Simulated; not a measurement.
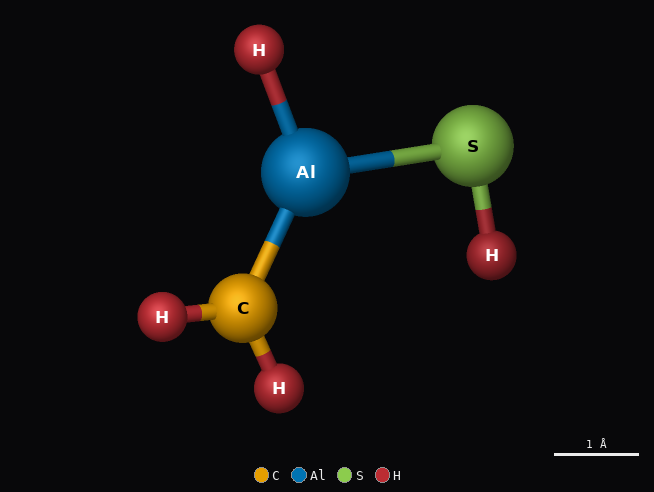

Charge −1, singlet. The computed structure is the end point of a PBE0-D4/def2-TZVPD optimisation. No frequency run is at hand to confirm it as a minimum.

**Which formula does it have?**

CH4AlS(-), 7 atoms: 1 carbon, 4 hydrogen, 1 aluminium and 1 sulfur.

**How many sets of symmetry-equivalent atoms are there?**

7: 1 C, 1 Al, 1 S, 1 H, 1 H, 1 H, 1 H.

Cost: the PBE0-D4/def2-TZVPD run behind this (7 atoms in its input) took 18 s (wall time) on 2 threads of Arm Neoverse V2. The host was shared with other jobs. The program was a development build.
